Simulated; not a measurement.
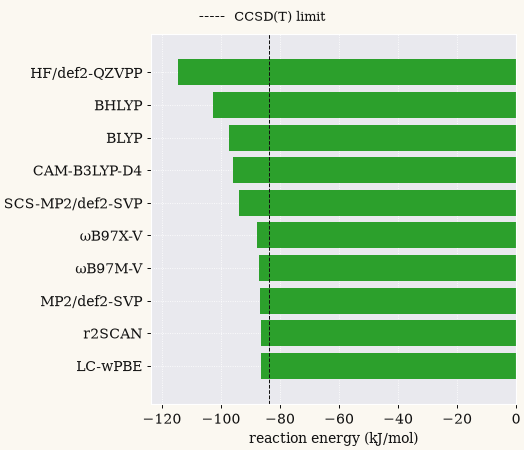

Electronic reaction energy of Si₂H₆SO ([SiH3]O[SiH2]S) + HF (F) → Si₂H₅OF (F[SiH2]O[SiH3]) + H₂S (S) (SMILES in brackets) at several levels (functionals in def2-TZVPP unless a basis is named), isolated molecules at PBE0-D4 triple-zeta geometries, minima by their frequencies, no zero-point or thermal terms. The line is frozen-core CCSD(T) at the basis limit (MP2 extrapolated from triple and quadruple zeta, plus CCSD(T) less MP2 in a smaller set). No dispersion term is added to BHLYP, BLYP, r2SCAN and LC-wPBE. The distance of SCS-MP2/def2-SVP and MP2/def2-SVP to the limit includes basis error.

> Which level comes closest to the line (CCSD(T) limit), and which misses most?

Closest LC-wPBE (−86.6 kJ/mol) and r2SCAN (−86.6 kJ/mol), against −83.8 kJ/mol; farthest HF/def2-QZVPP (−114.5 kJ/mol).

> What range do the values span, the line included?

From −114.5 kJ/mol (HF/def2-QZVPP) to −83.8 kJ/mol (CCSD(T) limit).

Note: one conformer of each flexible molecule.
